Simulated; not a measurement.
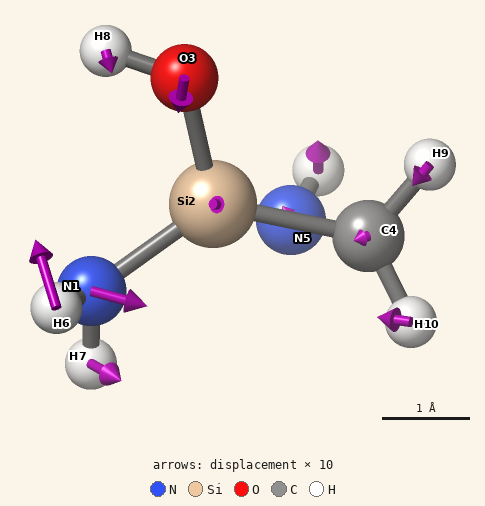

This is a relaxation of CH6N2OSi. The starting structure is drawn; purple arrows show the displacements, magnified 10 times. The two geometries are superimposed by the best rigid fit.

Style: ball-and-stick. Shown at a tilt.

The start comes from PBE-D4/def2-SVP.

These are results of RKS PBE0-D4/def2-TZVP, not measurements.

The input:
```yaml
crystal:
  periodic: [false, false, false]
  atoms:
    - {symbol: N, position_ang: [1.074199, 1.414177, 0.533165]}
    - {symbol: Si, position_ang: [0.132180, -0.019209, 0.315489]}
    - {symbol: O, position_ang: [0.257023, -0.948574, 1.705645]}
    - {symbol: C, position_ang: [-1.314352, -0.418998, -0.756415]}
    - {symbol: N, position_ang: [0.099989, -0.619113, -1.286483]}
    - {symbol: H, position_ang: [0.899628, 2.009717, 1.346558]}
    - {symbol: H, position_ang: [1.241645, 1.978060, -0.304114]}
    - {symbol: H, position_ang: [1.153536, -0.938281, 2.086106]}
    - {symbol: H, position_ang: [-1.887760, -1.334613, -0.495023]}
    - {symbol: H, position_ang: [-1.933486, 0.296394, -1.335933]}
    - {symbol: H, position_ang: [0.342698, -1.476461, -1.788295]}
basis:
  gaussian: {orbitals: def2-TZVP}
hamiltonian: {xc: pbe0, dispersion: d4}
relax: {f_tol: 0.005, max_steps: 150}
```

Command:
```bash
dft run in.yaml --threads 4 --pin off --events-out ev --progress --plain --max-ram 10444MiB
```

**Describe the change and its energy.**

Over 7 accepted moves (10 points after the start) the energy falls by 9.66 kJ/mol. Largest force component: 0.68 eV/Å at the start, 0.0021 eV/Å at the end. The line search rejected the trial steps at points 3, 7, 9 of the run, counted from 0. The atom that moves furthest after the best rigid fit is H6 (0.090 Å). By element the largest moves are H 0.090 Å, N 0.068 Å, O 0.055 Å, Si 0.021 Å, C 0.020 Å. Near-neighbour distances that change, for instance: Si2–O3 1.677 → 1.638 Å, N1–Si2 1.729 → 1.698 Å, Si2–N5 1.711 → 1.680 Å, Si2–C4 1.844 → 1.814 Å. Bond angles that change, for instance: Si2–O3–H8 112.7° → 116.0°, Si2–N1–H7 116.3° → 118.9°, Si2–N1–H6 119.3° → 121.4°. The run took 32 s on 4 threads of Arm Neoverse V1, on a shared host.
